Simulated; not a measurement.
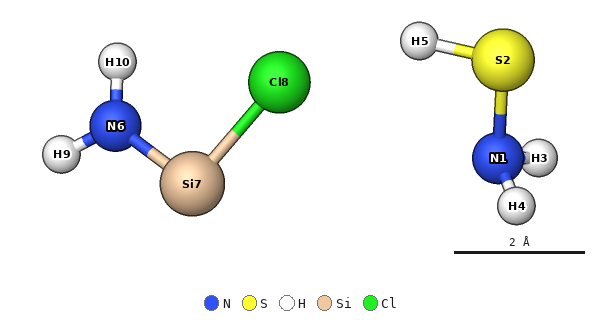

*The structure (ball-and-stick view, seen at a tilt; atoms are numbered from 1 in the order of the input).*

Bond lengths as drawn: Cl–Si 2.10 Å, H–N 1.01 Å, H–S 1.34 Å, N–S 1.72 Å and N–Si 1.70 Å.

Single-point calculation of SiN₂H₅SCl

System: SiN₂H₅SCl.
Method: CAM-B3LYP/def2-SVPD, RKS, dispersion D3(BJ)-ATM.

### Input
```yaml
crystal:
  periodic: [false, false, false]
  atoms:
    - {symbol: N, position_ang: [-0.162760, -0.507400, -0.231700]}
    - {symbol: S, position_ang: [0.168270, 0.954370, 0.610330]}
    - {symbol: H, position_ang: [0.015040, -1.300690, 0.375430]}
    - {symbol: H, position_ang: [-1.135990, -0.524720, -0.519210]}
    - {symbol: H, position_ang: [1.115440, 1.378440, -0.234860]}
    - {symbol: N, position_ang: [3.422710, 1.254290, -4.646450]}
    - {symbol: Si, position_ang: [1.769870, 1.021690, -4.320970]}
    - {symbol: Cl, position_ang: [1.731510, 1.821390, -2.374880]}
    - {symbol: H, position_ang: [3.823210, 0.976440, -5.529930]}
    - {symbol: H, position_ang: [4.098470, 1.665220, -4.018890]}
basis:
  gaussian:
    orbitals: def2-SVPD
hamiltonian:
  xc: {name: CAM-B3LYP}
  dispersion: d3bjatm
```

Machine: 1 thread of Intel Xeon @ 2.70GHz, 189 GiB of memory available, shared host.

Launch command:
```bash
dft run in.yaml --threads 1 --pin off --max-ram 2610MiB --events-out events.jsonl --progress --plain --runs-dir runs
```

### Log
```
Functional definition: CAM-B3LYP
  name "CAM-B3LYP"
  parameter alpha = 0.19
  parameter beta = 0.46
  parameter omega = 0.33/bohr
  parameter ac = 0.81
  exchange = (1 - alpha - beta)*b88_x + beta*b88_x_sr(omega) + alpha*exact_x + beta*exact_x_lr(omega)
  correlation = (1 - ac)*vwn5_c + ac*lyp_c
1458 factors; their error is unknown
578 factors; integrals over basis functions are off by at most 2.5e-5 eV
mean field evaluation 1: about -34278.5226 eV, gradient 6.0e1 eV
mean field evaluation 2: about -34273.3668 eV, gradient 7.6e1 eV
mean field evaluation 4: about -34285.6969 eV, gradient 2.5e0 eV
mean field evaluation 8: about -34285.7143 eV, gradient 5.6e-2 eV
mean field evaluation 16: about -34285.8696 eV, gradient 4.4e-5 eV
mean field -34285.86957438 eV, -1259.9824670612 hartree, gradient 4.4e-5 eV, S^2 0.000000; 0 other end points of the search recorded, 0 dependent functions left out
reference -34285.86972498 eV, -1259.9824725957 hartree; 33, 33 occupied and 125, 125 virtual orbitals, 1458 factors
Total energy: -34286.06527779 eV, -1259.9896590292 hartree
```

### Summary

| quantity | value |
| --- | --- |
| outcome | converged |
| total energy | −1259.989659 hartree |
| SCF energy | −1259.982473 hartree |
| dispersion energy | −0.007186 hartree |
| basis functions | 158 |
| SCF solution under orbital rotations | stable |
| wall time | 6.6 s |
| peak memory | 0.44 GiB |
